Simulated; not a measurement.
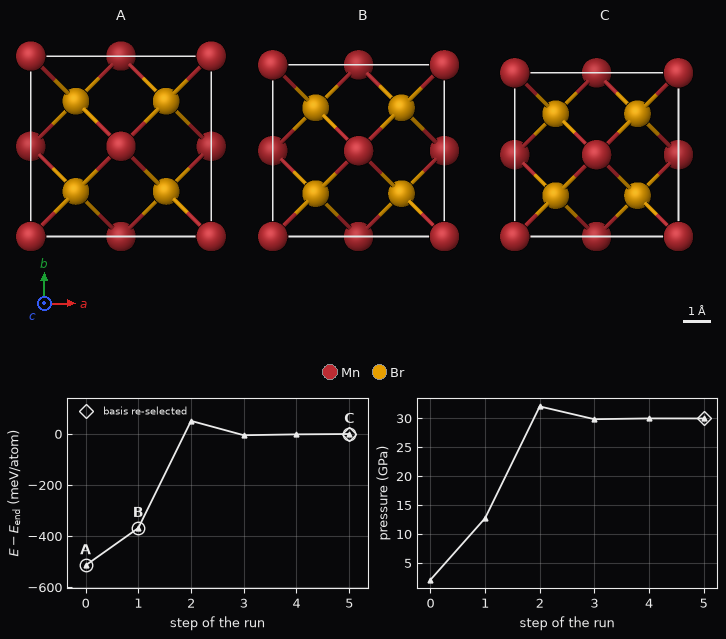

Frames of a relaxation of crystalline MnBr2 (a generated structure, set up in Fm-3m), marked on the history of the run. A ball-and-stick model of the conventional cell (4 times the calculation's cell), seen along the c axis. Lengths and directions refer to the drawn axes.

The run lets cell and atoms move.

Level of theory: Kohn-Sham DFT of a periodic cell, PBE, built-in PAW.

Input file:
```yaml
crystal:
  lattice:
    - [0.0, 3.34348178, 3.34348178]
    - [3.34348178, 0.0, 3.34348178]
    - [3.34348178, 3.34348178, 0.0]
  atoms:
    - { symbol: Mn, position: [0.0, 0.0, 0.0], spin: 4.0 }
    - { symbol: Br, position: [0.25, 0.25, 0.25] }
    - { symbol: Br, position: [0.75, 0.75, 0.75] }
hamiltonian:
  xc: pbe
  pseudopotentials: { kind: paw }
magnetization:
  spin_polarized: true
kpoints:
  mp_grid: { grid: [5, 5, 5] }
scf:
  occupations: { method: fermi_dirac, width: 0.05 }
output:
  forces: true
  stress: true
  eigenvalues: true
  write_density: true
  write_potential: true
  elf: true
  volumetric_format: npy
relax:
  f_tol: 0.01
  max_steps: 40
  cell: { stress_tol: 0.05, p_target: 30.0 }
```

Run as
```bash
dft run input.yaml --threads 2 --pin off --max-ram 5632MiB --backend cpu --events-out ev --progress --plain --runs-dir out
```

What happens along the run?

After 4 accepted moves (5 points after the start) the energy has risen by 514 meV per atom. With the target pressure of 30 GPa, the enthalpy E + pV changes by −671 meV per atom. All forces vanish by symmetry, so only the cell relaxes. The pressure goes from 2.12 to 29.99 GPa. The SCF was repeated once at an unchanged geometry on a basis and grid sized afresh for the cell, which shifted the energy by 1.4 meV per atom at most. No atom moves by more than 0.005 Å relative to the cell. Cell: a = b = c 6.687 → 6.065 Å (−9.3 %). Volume −25.4 %. Some distances before and after: Br–Br 3.343 → 3.032 Å, Br–Mn 2.896 → 2.626 Å. The space group stays Fm-3m (No. 225). The run took 9 s on 2 threads of Arm Neoverse V2, on a shared host, peak memory 0.34 GiB. From step 0 to 1: volume −13.9 %, energy +146 meV per atom. From step 1 to 5: volume −13.3 %, energy +368 meV per atom.

| step | E − E(0), meV/atom | pressure, GPa | volume, Å³/atom | note |
| --- | --- | --- | --- | --- |
| 0 | 0.00 | 2.12 | 24.918 |  |
| 1 | 146.08 | 12.76 | 21.448 |  |
| 2 | 565.24 | 32.07 | 18.317 |  |
| 3 | 509.04 | 29.86 | 18.608 |  |
| 4 | 512.46 | 30.00 | 18.590 |  |
| 5 | 513.81 | 29.99 | 18.590 | same geometry, new basis |

Limits of the set-up: only the magnetic order of this start and cell was tried (total moment 5.0 μB per cell).
